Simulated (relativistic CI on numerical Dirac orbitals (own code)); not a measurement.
# Relativistic CI calculation, with input and output: Cr³⁺

System: Cr³⁺.
Method: Dirac-Coulomb-Breit CI, KLI orbitals optimised for each configuration, model QED (radiative potential, 1s self-energy scaled to tabulated hydrogen-like ionisation energies), valence Slater integrals scaled by 0.7, multiplet model of core-to-valence dipole absorption in a parametric crystal field (relativistic CI on numerical Dirac orbitals, in-house).

**The input**
```
atom Cr  Z=24  charge=3  electrons=21
nucleus A=52  rms_radius_fm=3.6452
hamiltonian dirac-coulomb  breit=on  qed=on  c_scale=1
orbitals kli  potential=per-configuration
slater_scale 0.7
correlation none
mixing on
configurations
  [Ar] 3d3
  [He] 2s2 2p5 3s2 3p6 3d4
end
absorption L2,3 T=300 lorentz=0.6 gauss=0.3
crystal_field Td 10Dq=-13350
```

Hardware: 1 CPU thread, shared host.

The program writes its results to a structured record and prints no log; tables and figures of this report are taken from that record.

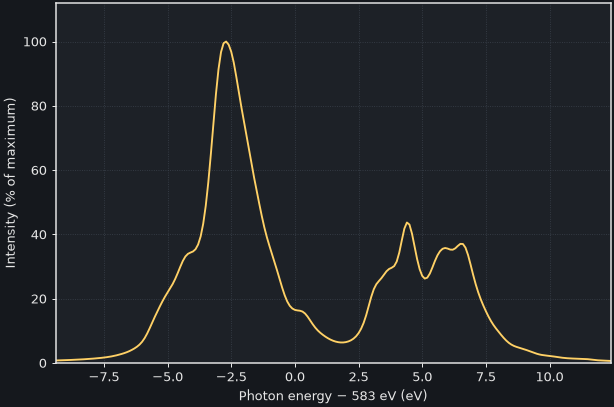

L₂,₃ X-ray absorption of Cr IV (Cr³⁺), [Ar] 3d³, in a field of Td symmetry with 10Dq = −13,350 cm⁻¹. Multiplet model: relativistic Dirac–Coulomb–Breit theory, one configuration a step, Slater integrals scaled by 0.7, 300 K, Voigt broadening (Lorentzian 0.6 eV, Gaussian 0.3 eV full widths), computed with a radial Dirac CI code. The main maxima lie at 580.3 eV (100), 587.4 eV (44) and 589.5 eV (37), heights in % of the largest; the centroid is at 583.3 eV. The ground state has S = 1.48.

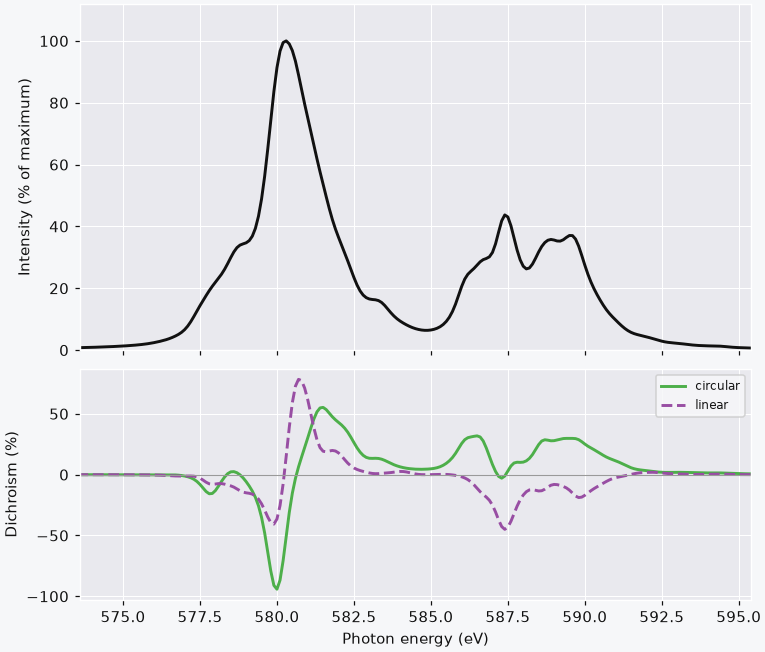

L₂,₃ X-ray absorption of Cr³⁺ (chromium, Z = 24), [Ar] 3d³, in a field of Td symmetry with 10Dq = −13,350 cm⁻¹. Dichroism is for the ground state at zero temperature, magnetised by an exchange field of 10 meV on Sz (linear: z less the mean of x and y). The ground state has S = 1.48. The circular dichroism (Δm = −1 less Δm = +1) is largest at 580.0 eV, −94 % of the isotropic maximum. The magnetised ground state has ⟨Lz⟩ = 1.35 and ⟨Sz⟩ = −1.44.

**Results in brief**

```tsv
quantity	value
outcome	converged
CPU time	1.5 s
```

**Notes**

Limits: free-ion energies, so absolute edge positions are off by a few eV from solids.
